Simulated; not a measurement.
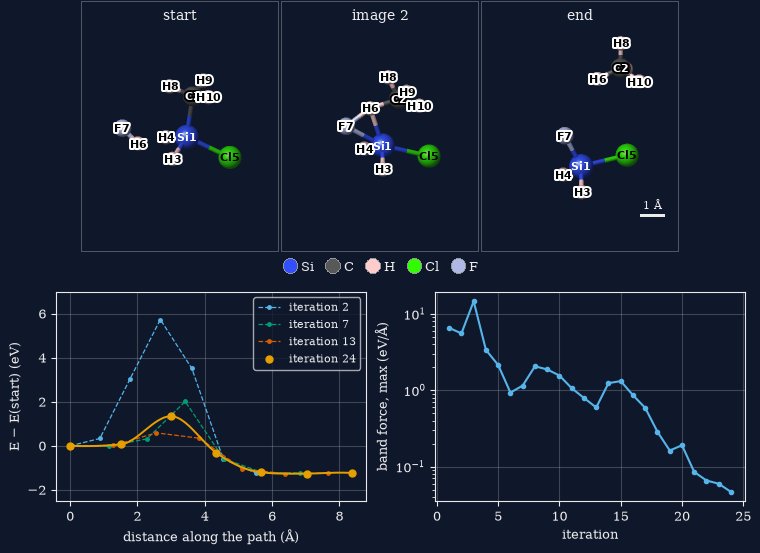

A nudged-elastic-band calculation for CH₆ClFSi. Images are numbered from 0 (start) to 6 (end). The plot follows the band through its iterations. Style: ball-and-stick. Shown at a tilt.

All numbers below come from RKS PBE0-D4/def2-SVP. Set-up: 5 movable images; climbing image.

Question: Judge this run.

Answer: The run is converged, with reservations. The band converged in 24 iterations. The largest component of the band force went from 6.6 to 0.047 eV/Å. The climbing image converged on the top of the path. Its curvatures weren't checked. The largest force component is 0.30 eV/Å at the start and 0.66 eV/Å at the end; an end with forces this large is no minimum, and the barrier measured from it can be far off. The first iteration put the highest image at 7.36 eV. The energy climbs by 1.35 eV to image 2 and then falls by 2.58 eV, so the end point sits at −1.23 eV. Image 5 lies below both ends, at −1.26 eV, so an end isn't at the bottom of its valley.

The run took 6 min on 4 threads of AMD EPYC (shared host).
